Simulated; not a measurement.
# C$_{2}$H$_{8}$OSSi: molecular dynamics (part 1 of 4)

- system: C$_{2}$H$_{8}$OSSi, SMILES CC(O)([SiH3])S
- method: RKS PBE0-D4/STO-3G

It belongs to a series of runs on one base structure; here: dynamics from the start.

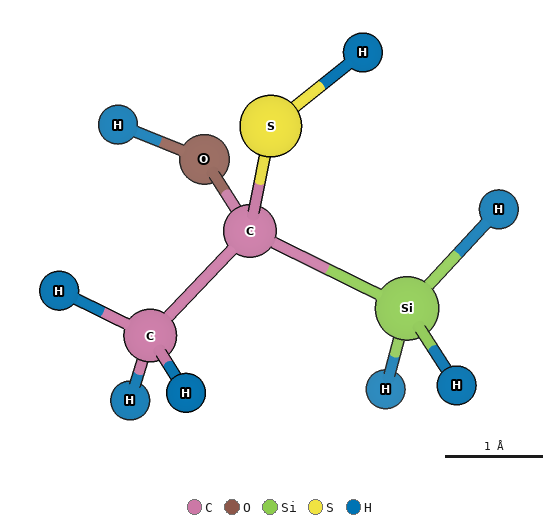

*The input geometry (ball-and-stick view, seen at a tilt).*

The input
```yaml
crystal:
  periodic: [false, false, false]
  atoms:
    - { symbol: C, position_ang: [-1.182566, 0.41799, 0.834185] }
    - { symbol: C, position_ang: [0.113688, 0.350707, -0.034478] }
    - { symbol: O, position_ang: [-0.036104, 1.145854, -1.248626] }
    - { symbol: Si, position_ang: [0.430823, -1.429637, -0.633112] }
    - { symbol: S, position_ang: [1.479343, 0.983434, 1.040549] }
    - { symbol: H, position_ang: [-2.052263, 0.084346, 0.252828] }
    - { symbol: H, position_ang: [-1.094394, -0.218113, 1.724488] }
    - { symbol: H, position_ang: [-1.370372, 1.448391, 1.169193] }
    - { symbol: H, position_ang: [-0.261267, 2.071762, -0.878987] }
    - { symbol: H, position_ang: [-0.661973, -1.876646, -1.463328] }
    - { symbol: H, position_ang: [0.543336, -2.297822, 0.513279] }
    - { symbol: H, position_ang: [1.662394, -1.468937, -1.383602] }
    - { symbol: H, position_ang: [2.449857, 0.753872, 0.122511] }
basis:
  gaussian: { orbitals: STO-3G }
hamiltonian:
  xc: pbe0
  dispersion: d4
md:
  timestep: 0.25
  n_steps: 400
  ensemble: nvt_langevin
  temperature: 400.0
  initial_velocities: maxwell_boltzmann
  seed: 895654
  friction: 0.005
scf:
  lower_state_search: "off"
```

Run as:
```bash
dft run input.yaml --threads 1 --pin off --max-ram 2048MiB --backend cpu --events-out ev --progress --plain --runs-dir out
```

Log
```
Engine: dft, aarch64-unknown-linux-gnu
Functional definition: PBE0
  parameter a = 0.25
  parameter kappa = 0.804
  parameter beta = 0.06672455060314922
  exchange = (1 - a)*pbe_x(kappa = kappa, mu = beta*pi^2/3) + a*exact_x
  correlation = pbe_c(beta = beta)
these checks for a lower state are left out or cut short: stability, starts, cluster_reference, orbital_swaps, neighbouring_geometries, increment
575 factors; integrals over basis functions are off by at most 1.4e-5 eV
mean field evaluation 1: about -22686.2718 eV, gradient 2.0e1 eV
mean field evaluation 2: about -22686.3900 eV, gradient 2.1e1 eV
mean field evaluation 4: about -22687.6433 eV, gradient 4.5e-1 eV
mean field evaluation 8: about -22687.6178 eV, gradient 2.8e-2 eV
mean field -22687.61778853 eV, -833.7545755087 hartree, gradient 3.6e-6 eV, S^2 0.000000; 0 other end points of the search recorded, 0 dependent functions left out
the calculation of the forces begins
reference -22687.61780634 eV, -833.7545761634 hartree; 29, 29 occupied and 12, 12 virtual orbitals, 575 factors
md step     0: t =     0.00 fs  T =   369.2 K  F+E_penalty+E_count = -22687.89396964 eV  E_kin = 0.620448 eV  (13 SCF iters)
these checks for a lower state are left out or cut short: stability, starts, cluster_reference, orbital_swaps, neighbouring_geometries, increment
575 factors; integrals over basis functions are off by at most 1.4e-5 eV
mean field evaluation 16: about -22687.6376 eV, gradient 4.5e-1 eV
mean field -22687.61276486 eV, -833.7543908925 hartree, gradient 2.3e-6 eV, S^2 0.000000; 0 other end points of the search recorded, 0 dependent functions left out
the calculation of the forces begins
reference -22687.61278265 eV, -833.7543915462 hartree; 29, 29 occupied and 12, 12 virtual orbitals, 575 factors
md step     1: t =     0.25 fs  T =   361.1 K  F+E_penalty+E_count = -22687.88903461 eV  E_kin = 0.606865 eV  (19 SCF iters)
[... from here on the SCF iterations and repeated set-up lines of each step are left out, up to the last step ...]
md step     2: t =     0.50 fs  T =   356.2 K  F+E_penalty+E_count = -22687.87444814 eV  E_kin = 0.598561 eV  (19 SCF iters)
md step     3: t =     0.75 fs  T =   336.0 K  F+E_penalty+E_count = -22687.85140056 eV  E_kin = 0.564653 eV  (13 SCF iters)
md step     4: t =     1.00 fs  T =   317.7 K  F+E_penalty+E_count = -22687.82213576 eV  E_kin = 0.533831 eV  (13 SCF iters)
md step     5: t =     1.25 fs  T =   292.4 K  F+E_penalty+E_count = -22687.78923630 eV  E_kin = 0.491346 eV  (13 SCF iters)
md step     6: t =     1.50 fs  T =   270.9 K  F+E_penalty+E_count = -22687.75606631 eV  E_kin = 0.455210 eV  (13 SCF iters)
md step     7: t =     1.75 fs  T =   252.5 K  F+E_penalty+E_count = -22687.72525515 eV  E_kin = 0.424214 eV  (13 SCF iters)
md step     8: t =     2.00 fs  T =   232.8 K  F+E_penalty+E_count = -22687.69834473 eV  E_kin = 0.391216 eV  (13 SCF iters)
md step     9: t =     2.25 fs  T =   229.1 K  F+E_penalty+E_count = -22687.67709014 eV  E_kin = 0.385035 eV  (12 SCF iters)
md step    10: t =     2.50 fs  T =   224.6 K  F+E_penalty+E_count = -22687.66365065 eV  E_kin = 0.377380 eV  (12 SCF iters)
md step    11: t =     2.75 fs  T =   224.9 K  F+E_penalty+E_count = -22687.65962635 eV  E_kin = 0.377862 eV  (12 SCF iters)
md step    12: t =     3.00 fs  T =   224.2 K  F+E_penalty+E_count = -22687.66522199 eV  E_kin = 0.376745 eV  (12 SCF iters)
md step    13: t =     3.25 fs  T =   239.9 K  F+E_penalty+E_count = -22687.67820085 eV  E_kin = 0.403041 eV  (13 SCF iters)
md step    14: t =     3.50 fs  T =   245.7 K  F+E_penalty+E_count = -22687.69447632 eV  E_kin = 0.412907 eV  (13 SCF iters)
md step    15: t =     3.75 fs  T =   257.2 K  F+E_penalty+E_count = -22687.71087986 eV  E_kin = 0.432275 eV  (13 SCF iters)
md step    16: t =     4.00 fs  T =   275.9 K  F+E_penalty+E_count = -22687.72523257 eV  E_kin = 0.463542 eV  (13 SCF iters)
md step    17: t =     4.25 fs  T =   283.5 K  F+E_penalty+E_count = -22687.73481896 eV  E_kin = 0.476441 eV  (13 SCF iters)
md step    18: t =     4.50 fs  T =   286.1 K  F+E_penalty+E_count = -22687.73744575 eV  E_kin = 0.480719 eV  (13 SCF iters)
md step    19: t =     4.75 fs  T =   280.1 K  F+E_penalty+E_count = -22687.73295822 eV  E_kin = 0.470692 eV  (13 SCF iters)
md step    20: t =     5.00 fs  T =   276.8 K  F+E_penalty+E_count = -22687.72133709 eV  E_kin = 0.465179 eV  (13 SCF iters)
md step    21: t =     5.25 fs  T =   267.0 K  F+E_penalty+E_count = -22687.70236448 eV  E_kin = 0.448594 eV  (13 SCF iters)
md step    22: t =     5.50 fs  T =   260.1 K  F+E_penalty+E_count = -22687.67682372 eV  E_kin = 0.437097 eV  (13 SCF iters)
md step    23: t =     5.75 fs  T =   246.8 K  F+E_penalty+E_count = -22687.64728648 eV  E_kin = 0.414700 eV  (13 SCF iters)
md step    24: t =     6.00 fs  T =   228.2 K  F+E_penalty+E_count = -22687.61786191 eV  E_kin = 0.383482 eV  (13 SCF iters)
md step    25: t =     6.25 fs  T =   214.1 K  F+E_penalty+E_count = -22687.59204164 eV  E_kin = 0.359737 eV  (12 SCF iters)
md step    26: t =     6.50 fs  T =   196.8 K  F+E_penalty+E_count = -22687.57232720 eV  E_kin = 0.330749 eV  (12 SCF iters)
md step    27: t =     6.75 fs  T =   190.3 K  F+E_penalty+E_count = -22687.55993812 eV  E_kin = 0.319792 eV  (12 SCF iters)
md step    28: t =     7.00 fs  T =   195.2 K  F+E_penalty+E_count = -22687.55546617 eV  E_kin = 0.327977 eV  (12 SCF iters)
md step    29: t =     7.25 fs  T =   199.5 K  F+E_penalty+E_count = -22687.55890781 eV  E_kin = 0.335261 eV  (12 SCF iters)
md step    30: t =     7.50 fs  T =   197.5 K  F+E_penalty+E_count = -22687.56791180 eV  E_kin = 0.331896 eV  (12 SCF iters)
md step    31: t =     7.75 fs  T =   204.2 K  F+E_penalty+E_count = -22687.58110624 eV  E_kin = 0.343111 eV  (12 SCF iters)
md step    32: t =     8.00 fs  T =   214.4 K  F+E_penalty+E_count = -22687.59695815 eV  E_kin = 0.360202 eV  (12 SCF iters)
md step    33: t =     8.25 fs  T =   217.8 K  F+E_penalty+E_count = -22687.61288379 eV  E_kin = 0.365920 eV  (12 SCF iters)
md step    34: t =     8.50 fs  T =   221.9 K  F+E_penalty+E_count = -22687.62773633 eV  E_kin = 0.372843 eV  (12 SCF iters)
md step    35: t =     8.75 fs  T =   231.6 K  F+E_penalty+E_count = -22687.64094373 eV  E_kin = 0.389146 eV  (12 SCF iters)
md step    36: t =     9.00 fs  T =   247.5 K  F+E_penalty+E_count = -22687.65130739 eV  E_kin = 0.415817 eV  (12 SCF iters)
md step    37: t =     9.25 fs  T =   264.1 K  F+E_penalty+E_count = -22687.65827368 eV  E_kin = 0.443862 eV  (12 SCF iters)
md step    38: t =     9.50 fs  T =   278.5 K  F+E_penalty+E_count = -22687.66195257 eV  E_kin = 0.467963 eV  (12 SCF iters)
md step    39: t =     9.75 fs  T =   275.2 K  F+E_penalty+E_count = -22687.66252747 eV  E_kin = 0.462416 eV  (12 SCF iters)
md step    40: t =    10.00 fs  T =   271.0 K  F+E_penalty+E_count = -22687.66036681 eV  E_kin = 0.455423 eV  (12 SCF iters)
md step    41: t =    10.25 fs  T =   260.9 K  F+E_penalty+E_count = -22687.65585384 eV  E_kin = 0.438428 eV  (12 SCF iters)
md step    42: t =    10.50 fs  T =   252.5 K  F+E_penalty+E_count = -22687.65058560 eV  E_kin = 0.424252 eV  (12 SCF iters)
md step    43: t =    10.75 fs  T =   255.3 K  F+E_penalty+E_count = -22687.64576036 eV  E_kin = 0.428996 eV  (12 SCF iters)
md step    44: t =    11.00 fs  T =   258.6 K  F+E_penalty+E_count = -22687.64128097 eV  E_kin = 0.434484 eV  (12 SCF iters)
md step    45: t =    11.25 fs  T =   265.9 K  F+E_penalty+E_count = -22687.63764955 eV  E_kin = 0.446851 eV  (12 SCF iters)
md step    46: t =    11.50 fs  T =   269.3 K  F+E_penalty+E_count = -22687.63459134 eV  E_kin = 0.452528 eV  (12 SCF iters)
md step    47: t =    11.75 fs  T =   272.5 K  F+E_penalty+E_count = -22687.63273372 eV  E_kin = 0.457871 eV  (13 SCF iters)
md step    48: t =    12.00 fs  T =   261.2 K  F+E_penalty+E_count = -22687.63300609 eV  E_kin = 0.438919 eV  (13 SCF iters)
md step    49: t =    12.25 fs  T =   266.4 K  F+E_penalty+E_count = -22687.63493143 eV  E_kin = 0.447646 eV  (12 SCF iters)
md step    50: t =    12.50 fs  T =   269.8 K  F+E_penalty+E_count = -22687.63768905 eV  E_kin = 0.453315 eV  (13 SCF iters)
md step    51: t =    12.75 fs  T =   259.0 K  F+E_penalty+E_count = -22687.64017398 eV  E_kin = 0.435245 eV  (13 SCF iters)
md step    52: t =    13.00 fs  T =   252.4 K  F+E_penalty+E_count = -22687.64203698 eV  E_kin = 0.424160 eV  (13 SCF iters)
md step    53: t =    13.25 fs  T =   253.0 K  F+E_penalty+E_count = -22687.64274941 eV  E_kin = 0.425100 eV  (19 SCF iters)
md step    54: t =    13.50 fs  T =   247.1 K  F+E_penalty+E_count = -22687.64123393 eV  E_kin = 0.415272 eV  (19 SCF iters)
md step    55: t =    13.75 fs  T =   242.3 K  F+E_penalty+E_count = -22687.63707672 eV  E_kin = 0.407180 eV  (19 SCF iters)
md step    56: t =    14.00 fs  T =   245.0 K  F+E_penalty+E_count = -22687.62950422 eV  E_kin = 0.411673 eV  (19 SCF iters)
md step    57: t =    14.25 fs  T =   243.4 K  F+E_penalty+E_count = -22687.61777258 eV  E_kin = 0.409049 eV  (12 SCF iters)
md step    58: t =    14.50 fs  T =   227.9 K  F+E_penalty+E_count = -22687.60317830 eV  E_kin = 0.382903 eV  (12 SCF iters)
md step    59: t =    14.75 fs  T =   222.9 K  F+E_penalty+E_count = -22687.58715296 eV  E_kin = 0.374624 eV  (12 SCF iters)
md step    60: t =    15.00 fs  T =   222.1 K  F+E_penalty+E_count = -22687.57134429 eV  E_kin = 0.373213 eV  (12 SCF iters)
md step    61: t =    15.25 fs  T =   215.0 K  F+E_penalty+E_count = -22687.55801591 eV  E_kin = 0.361308 eV  (12 SCF iters)
md step    62: t =    15.50 fs  T =   213.1 K  F+E_penalty+E_count = -22687.54859280 eV  E_kin = 0.358156 eV  (12 SCF iters)
md step    63: t =    15.75 fs  T =   210.0 K  F+E_penalty+E_count = -22687.54353751 eV  E_kin = 0.352922 eV  (12 SCF iters)
md step    64: t =    16.00 fs  T =   207.3 K  F+E_penalty+E_count = -22687.54191737 eV  E_kin = 0.348350 eV  (12 SCF iters)
md step    65: t =    16.25 fs  T =   208.4 K  F+E_penalty+E_count = -22687.54386980 eV  E_kin = 0.350111 eV  (12 SCF iters)
md step    66: t =    16.50 fs  T =   215.8 K  F+E_penalty+E_count = -22687.54898085 eV  E_kin = 0.362659 eV  (12 SCF iters)
md step    67: t =    16.75 fs  T =   220.1 K  F+E_penalty+E_count = -22687.55587863 eV  E_kin = 0.369826 eV  (12 SCF iters)
md step    68: t =    17.00 fs  T =   220.8 K  F+E_penalty+E_count = -22687.56366095 eV  E_kin = 0.371022 eV  (13 SCF iters)
md step    69: t =    17.25 fs  T =   229.9 K  F+E_penalty+E_count = -22687.57136648 eV  E_kin = 0.386306 eV  (13 SCF iters)
md step    70: t =    17.50 fs  T =   236.5 K  F+E_penalty+E_count = -22687.57878813 eV  E_kin = 0.397438 eV  (13 SCF iters)
md step    71: t =    17.75 fs  T =   233.3 K  F+E_penalty+E_count = -22687.58586810 eV  E_kin = 0.392024 eV  (12 SCF iters)
md step    72: t =    18.00 fs  T =   239.8 K  F+E_penalty+E_count = -22687.59170468 eV  E_kin = 0.402908 eV  (12 SCF iters)
md step    73: t =    18.25 fs  T =   241.6 K  F+E_penalty+E_count = -22687.59667186 eV  E_kin = 0.406057 eV  (12 SCF iters)
md step    74: t =    18.50 fs  T =   239.6 K  F+E_penalty+E_count = -22687.60110394 eV  E_kin = 0.402564 eV  (12 SCF iters)
md step    75: t =    18.75 fs  T =   241.6 K  F+E_penalty+E_count = -22687.60432303 eV  E_kin = 0.405971 eV  (12 SCF iters)
md step    76: t =    19.00 fs  T =   246.1 K  F+E_penalty+E_count = -22687.60604959 eV  E_kin = 0.413519 eV  (12 SCF iters)
md step    77: t =    19.25 fs  T =   247.4 K  F+E_penalty+E_count = -22687.60612016 eV  E_kin = 0.415720 eV  (12 SCF iters)
md step    78: t =    19.50 fs  T =   243.4 K  F+E_penalty+E_count = -22687.60477599 eV  E_kin = 0.408971 eV  (12 SCF iters)
md step    79: t =    19.75 fs  T =   244.2 K  F+E_penalty+E_count = -22687.60184696 eV  E_kin = 0.410376 eV  (12 SCF iters)
md step    80: t =    20.00 fs  T =   241.6 K  F+E_penalty+E_count = -22687.59623601 eV  E_kin = 0.406061 eV  (12 SCF iters)
md step    81: t =    20.25 fs  T =   235.9 K  F+E_penalty+E_count = -22687.58792502 eV  E_kin = 0.396445 eV  (12 SCF iters)
md step    82: t =    20.50 fs  T =   231.1 K  F+E_penalty+E_count = -22687.57767518 eV  E_kin = 0.388289 eV  (12 SCF iters)
md step    83: t =    20.75 fs  T =   233.3 K  F+E_penalty+E_count = -22687.56653003 eV  E_kin = 0.392042 eV  (12 SCF iters)
md step    84: t =    21.00 fs  T =   225.0 K  F+E_penalty+E_count = -22687.55528693 eV  E_kin = 0.378024 eV  (12 SCF iters)
md step    85: t =    21.25 fs  T =   222.7 K  F+E_penalty+E_count = -22687.54525091 eV  E_kin = 0.374212 eV  (12 SCF iters)
md step    86: t =    21.50 fs  T =   215.0 K  F+E_penalty+E_count = -22687.53698888 eV  E_kin = 0.361241 eV  (13 SCF iters)
md step    87: t =    21.75 fs  T =   216.4 K  F+E_penalty+E_count = -22687.52956203 eV  E_kin = 0.363599 eV  (13 SCF iters)
md step    88: t =    22.00 fs  T =   213.0 K  F+E_penalty+E_count = -22687.52313345 eV  E_kin = 0.357912 eV  (12 SCF iters)
md step    89: t =    22.25 fs  T =   215.2 K  F+E_penalty+E_count = -22687.51853373 eV  E_kin = 0.361579 eV  (13 SCF iters)
md step    90: t =    22.50 fs  T =   214.7 K  F+E_penalty+E_count = -22687.51544157 eV  E_kin = 0.360802 eV  (12 SCF iters)
md step    91: t =    22.75 fs  T =   221.1 K  F+E_penalty+E_count = -22687.51369403 eV  E_kin = 0.371517 eV  (12 SCF iters)
md step    92: t =    23.00 fs  T =   228.1 K  F+E_penalty+E_count = -22687.51377932 eV  E_kin = 0.383286 eV  (12 SCF iters)
md step    93: t =    23.25 fs  T =   233.1 K  F+E_penalty+E_count = -22687.51539392 eV  E_kin = 0.391690 eV  (12 SCF iters)
md step    94: t =    23.50 fs  T =   237.7 K  F+E_penalty+E_count = -22687.51654177 eV  E_kin = 0.399501 eV  (12 SCF iters)
md step    95: t =    23.75 fs  T =   238.0 K  F+E_penalty+E_count = -22687.51685619 eV  E_kin = 0.399975 eV  (12 SCF iters)
md step    96: t =    24.00 fs  T =   240.0 K  F+E_penalty+E_count = -22687.51657125 eV  E_kin = 0.403341 eV  (12 SCF iters)
md step    97: t =    24.25 fs  T =   231.2 K  F+E_penalty+E_count = -22687.51523541 eV  E_kin = 0.388560 eV  (12 SCF iters)
md step    98: t =    24.50 fs  T =   236.6 K  F+E_penalty+E_count = -22687.51239139 eV  E_kin = 0.397637 eV  (12 SCF iters)
md step    99: t =    24.75 fs  T =   231.5 K  F+E_penalty+E_count = -22687.50693305 eV  E_kin = 0.388951 eV  (12 SCF iters)
md step   100: t =    25.00 fs  T =   224.7 K  F+E_penalty+E_count = -22687.49825756 eV  E_kin = 0.377606 eV  (12 SCF iters)
md step   101: t =    25.25 fs  T =   219.6 K  F+E_penalty+E_count = -22687.48595924 eV  E_kin = 0.369028 eV  (13 SCF iters)
md step   102: t =    25.50 fs  T =   210.3 K  F+E_penalty+E_count = -22687.47052098 eV  E_kin = 0.353435 eV  (13 SCF iters)
md step   103: t =    25.75 fs  T =   197.5 K  F+E_penalty+E_count = -22687.45287593 eV  E_kin = 0.331927 eV  (13 SCF iters)
md step   104: t =    26.00 fs  T =   179.6 K  F+E_penalty+E_count = -22687.43396590 eV  E_kin = 0.301714 eV  (13 SCF iters)
md step   105: t =    26.25 fs  T =   167.5 K  F+E_penalty+E_count = -22687.41549291 eV  E_kin = 0.281511 eV  (13 SCF iters)
md step   106: t =    26.50 fs  T =   162.0 K  F+E_penalty+E_count = -22687.39843301 eV  E_kin = 0.272199 eV  (13 SCF iters)
md step   107: t =    26.75 fs  T =   158.9 K  F+E_penalty+E_count = -22687.38428954 eV  E_kin = 0.267018 eV  (13 SCF iters)
md step   108: t =    27.00 fs  T =   156.9 K  F+E_penalty+E_count = -22687.37541063 eV  E_kin = 0.263691 eV  (13 SCF iters)
md step   109: t =    27.25 fs  T =   155.1 K  F+E_penalty+E_count = -22687.37337538 eV  E_kin = 0.260690 eV  (13 SCF iters)
md step   110: t =    27.50 fs  T =   160.3 K  F+E_penalty+E_count = -22687.37967423 eV  E_kin = 0.269435 eV  (13 SCF iters)
md step   111: t =    27.75 fs  T =   174.7 K  F+E_penalty+E_count = -22687.39363448 eV  E_kin = 0.293634 eV  (13 SCF iters)
md step   112: t =    28.00 fs  T =   178.2 K  F+E_penalty+E_count = -22687.41356500 eV  E_kin = 0.299428 eV  (13 SCF iters)
md step   113: t =    28.25 fs  T =   189.6 K  F+E_penalty+E_count = -22687.43842620 eV  E_kin = 0.318649 eV  (13 SCF iters)
```

Run time: the PBE0-D4/STO-3G dynamics run behind this (13 atoms in its input) took 15 min on one thread of Arm Neoverse V1, with a peak memory of 0.098 GiB. The host was shared, so the time is rough. The program was a development build.
